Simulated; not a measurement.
# The perfect Ta wire along [110], 9 atoms a period

What gap, if any, does the Ta wire along [110], 9 atoms a period have, and how many channels would it open?

Main program and level: unnamed code; DFT PBE, plane waves, PAW; relaxation of a wire's period; PAW set soft_1, in the first sound run; inputs show where later runs differ.

## (1) Set-up

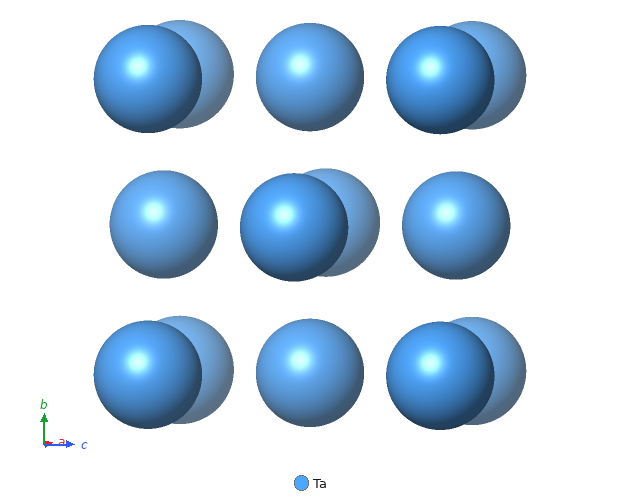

The cell as given, from the side, with the c axis across the page (tantalum blue). Some periodic images of atoms are drawn too.

The cell holds 9 atoms: 9 Ta. Cell: a = 10.120 Å, b = 11.495 Å, c = 4.695 Å, α = 90.0°, β = 90.0°, γ = 90.0°. Vacuum lies along a and b. The structure's axis is c.

## (2) The relaxed wire

Band widths follow the bond lengths, so the wire is relaxed first. The atoms and the third cell vector are free; the box across stays fixed as vacuum. A Fermi-Dirac smearing is set since the result may be a metal. The pressure printed is a third of the stress's trace over the whole box, vacuum included; only the stress along the axis is relaxed.

Contents of input.yaml:

```yaml
crystal:
  lattice:
    - [10.12, 0.0, 0.0]
    - [0.0, 11.495, 0.0]
    - [0.0, 0.0, 4.6951890271]
  atoms:
    - { symbol: Ta, position: [0.335968379, 0.295780774, 0.0] }
    - { symbol: Ta, position: [0.5, 0.500008222, 0.0] }
    - { symbol: Ta, position: [0.664031621, 0.295780774, 0.0] }
    - { symbol: Ta, position: [0.335968379, 0.500008222, 0.5] }
    - { symbol: Ta, position: [0.5, 0.295780774, 0.5] }
    - { symbol: Ta, position: [0.5, 0.70423567, 0.5] }
    - { symbol: Ta, position: [0.664031621, 0.500008222, 0.5] }
    - { symbol: Ta, position: [0.335968379, 0.70423567, 0.0] }
    - { symbol: Ta, position: [0.664031621, 0.70423567, 0.0] }
kpoints:
  mp_grid: { grid: [1, 1, 18] }
scf:
  occupations: { method: fermi_dirac, width: 0.05 }
hamiltonian:
  xc: pbe
  pseudopotentials: { kind: paw, paw: { folder: soft_1 } }
relax:
  cell: { fix: [a, b, alpha, beta, gamma] }
  max_steps: 45
  f_tol: 0.03
```

Launch:

```sh
$ dft run input.yaml --threads 4 --pin off --max-ram 16384MiB --backend cpu --events-out ev --progress --plain --runs-dir out
```

Numbers of over 12 decimals in the logs are rounded to 6 here.

Log:

```text
Engine: dft, aarch64-unknown-linux-gnu
Pseudopotentials: kind: paw
Pseudopotential: Ta, paw, valence charge 13, recommended cutoff 420 eV (normal), soft_1/Ta.paw
Functional definition: PBE
  parameter kappa = 0.804
  parameter beta = 0.066725
  exchange = pbe_x(kappa = kappa, mu = beta*pi^2/3)
  correlation = pbe_c(beta = beta)
Crystal: 9 atoms, lattice volume = 546.189 Å³
Basis set: ecut = 420 eV, 10641 PW (Γ), exchange–correlation on 144×160×64 points (8 copies of the dense FFT grid, shifted against one another)
Bands: 71, of which v1, the nominal top of the filled ones, is band 59 counted from 1 (58 counted from 0)
Symmetry: 8 space group operations
Space group: Pmmm (ITA 47), of the structure as read, at distance tolerance 8.2e-5 Å
k-points: 10 of 18
Non-local potential: Ta, projectors of the file, l = 0: 3, l = 1: 2, l = 2: 2, l = 3: 1
PAW form: soft (Blöchl's): semilocal exchange-correlation on the pseudo side does not see the compensation charge
PAW one-centre angular grid: Ta, 590 points (default); XC on 64 Gauss nodes
Initial density: superposition of atomic densities (neutral atoms: chi_scale 0, normalization atom)
Initial wavefunctions: pseudopotential atomic-orbital guess
Functional: x = pbe(κ = 0.804, μ = 0.219515), c = pbe(β = 0.066725)
SCF iter   1: F=—  HF=-89391.606321 eV  |F-HF|=—  |Δ(HF+E_count)|=         —  Δρ=4.78e-2  dr2=8.00e1  ethr=3.10e-3  ⟨swp⟩=12.0  Hψ=3284  notcnv=0
preconditioner: auto → LDOS  [metal: Δε(μ)=0.078 eV  Ē_g=3.709 eV  σ=0.050 eV  W_gap=0.34  n_scr=82 (ndim 8)  ℏωp=10.7 eV  f_vac=0.441  D(μ)=6.28/eV (n_scr^D=22)  β→1.0]
SCF iter   2: F=—  HF=-89401.024897 eV  |F-HF|=—  |Δ(HF+E_count)|=    9.42e0  Δρ=7.72e-2  dr2=2.66e2  ethr=3.10e-3  ⟨swp⟩=9.3  Hψ=4015  notcnv=0  defer=5  recentre
SCF iter   3: F=—  HF=-89380.916316 eV  |F-HF|=—  |Δ(HF+E_count)|=    2.01e1  Δρ=1.90e-2  dr2=1.32e1  ethr=3.10e-3  ⟨swp⟩=8.9  Hψ=2781  notcnv=0  defer=1
SCF iter   4: F=—  HF=-89379.159218 eV  |F-HF|=—  |Δ(HF+E_count)|=    1.76e0  Δρ=5.22e-3  dr2=7.81e-1  ethr=3.10e-3  ⟨swp⟩=4.1  Hψ=1361  notcnv=0
SCF iter   5: F=—  HF=-89379.122541 eV  |F-HF|=—  |Δ(HF+E_count)|=   3.67e-2  Δρ=2.10e-3  dr2=1.22e-1  ethr=6.68e-4  ⟨swp⟩=4.1  Hψ=1123  notcnv=0  defer=2
SCF iter   6: F=—  HF=-89379.115891 eV  |F-HF|=—  |Δ(HF+E_count)|=   6.65e-3  Δρ=5.34e-4  dr2=3.10e-3  ethr=1.04e-4  ⟨swp⟩=5.0  Hψ=1284  notcnv=0  defer=1
SCF iter   7: F=—  HF=-89379.116229 eV  |F-HF|=—  |Δ(HF+E_count)|=   3.39e-4  Δρ=1.69e-4  dr2=5.19e-4  ethr=2.65e-6  ⟨swp⟩=3.8  Hψ=1514  notcnv=0  defer=1
SCF iter   8: F=—  HF=-89379.116277 eV  |F-HF|=—  |Δ(HF+E_count)|=   4.72e-5  Δρ=6.10e-5  dr2=1.08e-4  ethr=4.44e-7  ⟨swp⟩=2.2  Hψ=1230  notcnv=0
SCF iter   9: F=—  HF=-89379.116278 eV  |F-HF|=—  |Δ(HF+E_count)|=   9.63e-7  Δρ=2.56e-5  dr2=1.53e-5  ethr=9.22e-8  ⟨swp⟩=2.0  Hψ=905  notcnv=0
SCF iter  10: F=—  HF=-89379.116571 eV  |F-HF|=—  |Δ(HF+E_count)|=   2.94e-4  Δρ=8.50e-6  dr2=1.27e-6  ethr=1.31e-8  ⟨swp⟩=2.0  Hψ=935  notcnv=0
SCF iter  11: F=—  HF=-89379.116571 eV  |F-HF|=—  |Δ(HF+E_count)|=   1.01e-7  Δρ=3.14e-6  dr2=2.53e-7  ethr=1.09e-9  ⟨swp⟩=2.4  Hψ=1176  notcnv=0
SCF iter  12: F=-89379.116571 eV  HF=-89379.116571 eV  |F-HF|=7.28e-11  |Δ(HF+E_count)|=   1.73e-8  Δρ=8.96e-7  dr2=1.14e-8  ethr=8.55e-11  ⟨swp⟩=5.9  Hψ=2734  notcnv=0
SCF 1 converged in 12 iterations: F = -89379.116571 eV  dr2 = 1.14e-8
  greatest PAW one-centre occupation: 0.999 electrons in one spin orbital (limit 2), on the Ta atom at site 1 (counted from 0), in its partial waves of l = 0
relax step   1: F+E_penalty+E_count = -89379.11657141 eV  Δ(F+E_penalty+E_count) = +0.000e0 eV  max|allowed force component| = 2.841e0 eV/Å  Δτ_max = 0.0000 Å  P = -7.500 GPa  Ω = 546.189 Å³  fix = [a, b, alpha, beta, gamma]  reactions: a -7.672, b -5.787 GPa  (12 SCF iters, dr2 threshold 1.00e-7 eV, accepted)
Crystal: 9 atoms, lattice volume = 530.857 Å³
Basis set: ecut = 420 eV, 10417 PW (Γ), exchange–correlation on 144×160×64 points (8 copies of the dense FFT grid, shifted against one another)
Initial density: handed on by an earlier stage of this run
Initial wavefunctions: those handed on with the density
SCF iter   1: F=—  HF=-89382.788115 eV  |F-HF|=—  |Δ(HF+E_count)|=         —  Δρ=1.78e-2  dr2=6.87e0  ethr=3.10e-3  ⟨swp⟩=9.4  Hψ=3179  notcnv=0
preconditioner: auto → LDOS  [metal: Δε(μ)=0.011 eV  Ē_g=3.230 eV  σ=0.050 eV  W_gap=0.06  n_scr=82 (ndim 8)  ℏωp=10.8 eV  f_vac=0.494  D(μ)=9.95/eV (n_scr^D=52)  β→1.0]
SCF iter   2: F=—  HF=-89383.121823 eV  |F-HF|=—  |Δ(HF+E_count)|=   3.34e-1  Δρ=1.82e-2  dr2=1.10e1  ethr=3.10e-3  ⟨swp⟩=4.5  Hψ=1520  notcnv=0  defer=2
SCF iter   3: F=—  HF=-89381.996764 eV  |F-HF|=—  |Δ(HF+E_count)|=    1.13e0  Δρ=3.11e-3  dr2=1.70e-1  ethr=3.10e-3  ⟨swp⟩=2.9  Hψ=1097  notcnv=0  defer=1
SCF iter   4: F=—  HF=-89381.988878 eV  |F-HF|=—  |Δ(HF+E_count)|=   7.89e-3  Δρ=9.55e-4  dr2=7.98e-3  ethr=1.45e-4  ⟨swp⟩=3.7  Hψ=1195  notcnv=0
SCF iter   5: F=—  HF=-89381.989375 eV  |F-HF|=—  |Δ(HF+E_count)|=   4.97e-4  Δρ=3.36e-4  dr2=9.81e-4  ethr=6.82e-6  ⟨swp⟩=2.1  Hψ=1140  notcnv=0
SCF iter   6: F=—  HF=-89381.989826 eV  |F-HF|=—  |Δ(HF+E_count)|=   4.51e-4  Δρ=1.06e-4  dr2=1.20e-4  ethr=8.39e-7  ⟨swp⟩=2.3  Hψ=952  notcnv=0
SCF iter   7: F=—  HF=-89381.990074 eV  |F-HF|=—  |Δ(HF+E_count)|=   2.48e-4  Δρ=3.66e-5  dr2=1.55e-5  ethr=1.03e-7  ⟨swp⟩=2.3  Hψ=1205  notcnv=0
SCF iter   8: F=—  HF=-89381.990078 eV  |F-HF|=—  |Δ(HF+E_count)|=   3.76e-6  Δρ=1.36e-5  dr2=2.34e-6  ethr=1.33e-8  ⟨swp⟩=3.4  Hψ=1484  notcnv=0
SCF iter   9: F=-89381.990078 eV  HF=-89381.990078 eV  |F-HF|=1.50e-7  |Δ(HF+E_count)|=   4.61e-7  Δρ=5.52e-6  dr2=5.25e-7  ethr=7.69e-10  ⟨swp⟩=5.4  Hψ=2683  notcnv=0
SCF 2 converged in 9 iterations: F = -89381.990078 eV  dr2 = 5.25e-7
relax step   2: F+E_penalty+E_count = -89381.99007803 eV  Δ(F+E_penalty+E_count) = -2.874e0 eV  max|allowed force component| = 1.389e0 eV/Å  Δτ_max = 0.1954 Å  P = -2.239 GPa  Ω = 530.857 Å³  energy of the carried Pulay correction = +9.010e-4 eV  fix = [a, b, alpha, beta, gamma]  reactions: a -2.964, b -1.460 GPa  (9 SCF iters, dr2 threshold 9.00e-7 eV, accepted)
Crystal: 9 atoms, lattice volume = 532.522 Å³
Basis set: ecut = 420 eV, 10441 PW (Γ), exchange–correlation on 144×160×64 points (8 copies of the dense FFT grid, shifted against one another)
iter 1 solved again at ethr=1.63e-3 eV; its pass at ethr=3.10e-3 eV (dr2=1.90e0 eV) is discarded
SCF iter   1: F=—  HF=-89382.480771 eV  |F-HF|=—  |Δ(HF+E_count)|=         —  Δρ=1.35e-2  dr2=1.94e0  ethr=1.63e-3  ⟨swp⟩=1.1  Hψ=3626  notcnv=0
[...]
SCF iter   6: F=—  HF=-89382.190036 eV  |F-HF|=—  |Δ(HF+E_count)|=   3.60e-4  Δρ=8.21e-5  dr2=9.03e-5  ethr=5.08e-7  ⟨swp⟩=2.9  Hψ=1214  notcnv=0  defer=3
SCF iter   7: F=—  HF=-89382.190056 eV  |F-HF|=—  |Δ(HF+E_count)|=   1.92e-5  Δρ=2.29e-5  dr2=8.24e-6  ethr=7.72e-8  ⟨swp⟩=2.0  Hψ=937  notcnv=0  defer=3
SCF iter   8: F=-89382.190058 eV  HF=-89382.190058 eV  |F-HF|=2.99e-8  |Δ(HF+E_count)|=   2.16e-6  Δρ=7.87e-6  dr2=7.42e-7  ethr=7.69e-10  ⟨swp⟩=4.1  Hψ=2969  notcnv=0
SCF 3 converged in 8 iterations: F = -89382.190058 eV  dr2 = 7.42e-7
relax step   3: F+E_penalty+E_count = -89382.19005774 eV  Δ(F+E_penalty+E_count) = -2.000e-1 eV  max|allowed force component| = 1.707e0 eV/Å  Δτ_max = 0.1997 Å  P = +2.038 GPa  Ω = 532.522 Å³  energy of the carried Pulay correction = +8.020e-4 eV  fix = [a, b, alpha, beta, gamma]  reactions: a +2.885, b +0.753 GPa  (8 SCF iters, dr2 threshold 9.00e-7 eV, accepted)
[...]
relax step   4: F+E_penalty+E_count = -89382.36978186 eV  Δ(F+E_penalty+E_count) = -1.797e-1 eV  max|allowed force component| = 5.291e-1 eV/Å  Δτ_max = 0.1037 Å  P = -0.152 GPa  Ω = 530.253 Å³  energy of the carried Pulay correction = +9.371e-4 eV  fix = [a, b, alpha, beta, gamma]  reactions: a -1.281, b +0.351 GPa  (9 SCF iters, dr2 threshold 9.00e-7 eV, accepted)
[...]
relax step   5: F+E_penalty+E_count = -89382.44834191 eV  Δ(F+E_penalty+E_count) = -7.856e-2 eV  max|allowed force component| = 2.031e-1 eV/Å  Δτ_max = 0.0511 Å  P = -0.095 GPa  Ω = 535.131 Å³  energy of the carried Pulay correction = +6.473e-4 eV  fix = [a, b, alpha, beta, gamma]  reactions: a -0.355, b -0.223 GPa  (8 SCF iters, dr2 threshold 9.00e-7 eV, accepted)
[...]
relax step   6: F+E_penalty+E_count = -89382.44775105 eV  Δ(F+E_penalty+E_count) = +5.909e-4 eV  max|allowed force component| = 2.984e-1 eV/Å  Δτ_max = 0.0456 Å  P = -0.014 GPa  Ω = 538.271 Å³  energy of the carried Pulay correction = +4.621e-4 eV  fix = [a, b, alpha, beta, gamma]  (7 SCF iters, dr2 threshold 9.00e-7 eV, rejected (line search))
[...]
relax step   7: F+E_penalty+E_count = -89382.46118547 eV  Δ(F+E_penalty+E_count) = -1.284e-2 eV  max|allowed force component| = 4.245e-2 eV/Å  Δτ_max = 0.0225 Å  P = -0.081 GPa  Ω = 537.308 Å³  energy of the carried Pulay correction = +5.188e-4 eV  fix = [a, b, alpha, beta, gamma]  reactions: a -0.150, b -0.214 GPa  (11 SCF iters, accepted)
[...]
relax step   8: F+E_penalty+E_count = -89382.46201700 eV  Δ(F+E_penalty+E_count) = -8.315e-4 eV  max|allowed force component| = 1.615e-2 eV/Å  Δτ_max = 0.0042 Å  P = -0.085 GPa  Ω = 538.130 Å³  energy of the carried Pulay correction = +4.704e-4 eV  fix = [a, b, alpha, beta, gamma]  reactions: a -0.105, b -0.200 GPa  (6 SCF iters, dr2 threshold 1.13e-7 eV, accepted)
Initial wavefunctions: pseudopotential atomic-orbital guess (no wavefunctions were taken with the density)
iter 1 solved again at ethr=5.11e-7 eV; its pass at ethr=3.10e-3 eV (dr2=5.97e-4 eV) is discarded
SCF iter   1: F=—  HF=-89382.461196 eV  |F-HF|=—  |Δ(HF+E_count)|=         —  Δρ=1.79e-5  dr2=2.87e-7  ethr=5.11e-7  ⟨swp⟩=4.7  Hψ=5279  notcnv=0
eigensolver tolerance schedule: the retry pair's looser diagonalisation over-reported the residual by 2078.09 of it (diagonalisation noise at 0.52 of the residual, at the tolerance the schedule requests for it); recorded, not acted on — ethr = c·dr2/N_el stays at c = 1.0e-1
preconditioner: auto → LDOS  [metal: Δε(μ)=0.043 eV  Ē_g=3.156 eV  σ=0.050 eV  W_gap=0.21  n_scr=82 (ndim 8)  ℏωp=10.7 eV  f_vac=0.501  D(μ)=10.62/eV (n_scr^D=66)  β→1.0]
SCF iter   2: F=—  HF=-89382.461476 eV  |F-HF|=—  |Δ(HF+E_count)|=   2.80e-4  Δρ=1.97e-6  dr2=3.48e-8  ethr=2.46e-10  ⟨swp⟩=4.1  Hψ=1637  notcnv=0
SCF iter   3: F=—  HF=-89382.461476 eV  |F-HF|=—  |Δ(HF+E_count)|=  3.20e-10  Δρ=1.10e-6  dr2=1.76e-8  ethr=2.98e-11  ⟨swp⟩=2.2  Hψ=1220  notcnv=0
SCF iter   4: F=—  HF=-89382.461476 eV  |F-HF|=—  |Δ(HF+E_count)|=   2.14e-9  Δρ=2.89e-7  dr2=1.39e-9  ethr=1.50e-11  ⟨swp⟩=2.0  Hψ=936  notcnv=0
SCF iter   5: F=—  HF=-89382.461476 eV  |F-HF|=—  |Δ(HF+E_count)|=  2.62e-10  Δρ=1.63e-7  dr2=4.45e-10  ethr=1.18e-12  ⟨swp⟩=2.2  Hψ=956  notcnv=0
SCF iter   6: F=-89382.461476 eV  HF=-89382.461476 eV  |F-HF|=8.73e-11  |Δ(HF+E_count)|=  1.46e-11  Δρ=5.57e-8  dr2=8.18e-11  ethr=1.00e-12  ⟨swp⟩=4.5  Hψ=2933  notcnv=0
SCF 9 converged in 6 iterations: F = -89382.461476 eV  dr2 = 8.18e-11
relax step   9: F+E_penalty+E_count = -89382.46147582 eV  Δ(F+E_penalty+E_count) = +5.412e-4 eV  max|allowed force component| = 1.610e-2 eV/Å  Δτ_max = 0.0000 Å  P = -0.084 GPa  Ω = 538.130 Å³  fix = [a, b, alpha, beta, gamma]  reactions: a -0.103, b -0.198 GPa  stress off target by 4.98e-2 GPa on what of the cell is left free  SCF on the basis re-selected at this cell (its energy is not comparable with the rows above)  (6 SCF iters)
basis re-selected at this cell: Δ(F+E_penalty+E_count) = +5.412e-4 eV, ΔP = +0.001 GPa vs the last step (what re-selecting the basis moved, of the pressure what is left beyond the Pulay correction that the steps carried, after the strain that the cell walked since its last selection, with what the two solves' SCF thresholds leave and, on support functions, any second-order correction that the steps lacked; it is no m [...]
SCF converged after 6 iterations
Free energy (F): -89382.461476 eV
Harris-Foulkes:  -89382.461476 eV  (|F-HF|=8.73e-11)
Internal energy: -89382.374122 eV  (E = F + TS)
E sigma→0 (E₀):  -89382.417799 eV
Entropy (-TS):   -0.087354 eV (-9.706 meV/atom)
Fermi energy:    3.384111 eV
--- Per-component energies (eV) ---
  E_band       = -2761.424630
  E_kinetic    = 3539.349523
  E_local      = -32025.133338  (includes V_loc(G=0)·N_el)
  E_nonlocal   = -96.827271
  E_hartree    = 14415.520727
  E_xc         = -2878.300840
  E_vxc        = -2084.956932  (∫ρ·V_xc dr)
  E_paw        = -74740.359128  (= ΣΔE_a)
  E_vpaw       = -924.900366  (= ΣTr[D̂ρ^β])
  E_aug_tail   = 0.000820  (compensation charges beyond the density's cutoff)
  E_ewald      = 2403.375386
  E_smearing   = -0.087354  (= −TS)
  E_closure    = 0.000000  (closes the sum)
  Σ components = -89382.461476   (vs F -89382.461476, Δ=0.00e0)
--- Forces (eV/Å), atoms counted from 1 ---
  atom   1  Ta     0.00012702     0.01490250     0.00000000
  atom   2  Ta     0.00000000     0.00000000     0.00000000
  atom   3  Ta    -0.00012702     0.01490250     0.00000000
  atom   4  Ta     0.00233931     0.00000000     0.00000000
  atom   5  Ta     0.00000000     0.01609875     0.00000000
  atom   6  Ta     0.00000000    -0.01609875     0.00000000
  atom   7  Ta    -0.00233931     0.00000000     0.00000000
  atom   8  Ta     0.00012702    -0.01490250     0.00000000
  atom   9  Ta    -0.00012702    -0.01490250     0.00000000
  max |Σ_I F_I| component: 1.73e-18 eV/Å
--- Stress (GPa, compression-positive) ---
       -0.102741       0.000000       0.000000
        0.000000      -0.197860       0.000000
        0.000000       0.000000       0.049775
  P = ⅓ Tr σ = -0.0836 GPa (-0.836 kbar)
--- Relaxed structure (8 steps of the walk, 7 accepted, 1 SCFs on fresh bases) ---
  F+E_penalty+E_count = -89382.46147582 eV   max|allowed force component| = 1.610e-2 eV/Å   (the final SCF, on the basis selected at the relaxed cell)
  cell:  # Å, volume = 538.1304 Å³
    - [10.12, 0.0, 0.0]
    - [0.0, 11.495, 0.0]
    - [0.0, 0.0, 4.625919]
  atoms:
    - { symbol: Ta, position: [0.367211, 0.299763, 0.0] }
    - { symbol: Ta, position: [0.500000, 0.500008, 0.0] }
    - { symbol: Ta, position: [0.632789, 0.299763, 0.0] }
    - { symbol: Ta, position: [0.350698, 0.500008, 0.500000] }
    - { symbol: Ta, position: [0.500000, 0.307556, 0.500000] }
    - { symbol: Ta, position: [0.500000, 0.692461, 0.500000] }
    - { symbol: Ta, position: [0.649302, 0.500008, 0.500000] }
    - { symbol: Ta, position: [0.367211, 0.700253, 0.0] }
    - { symbol: Ta, position: [0.632789, 0.700253, 0.0] }
```

Run time: 77 s. Hardware: 4 threads of Arm Neoverse V1, shared host; peak memory 1.2 GiB; 4.9 min of CPU time.

[end of part 1 of 2]

[Logs are printed without paths, hosts, clocks, repeated set-up lines and the standing remarks that a program may print on its own settings, such as how far it seeks lower states.]

[Hosts, paths, dates, database ids (printed as entryN), source tags and the programs' standing remarks are cut or masked in the printed files.]
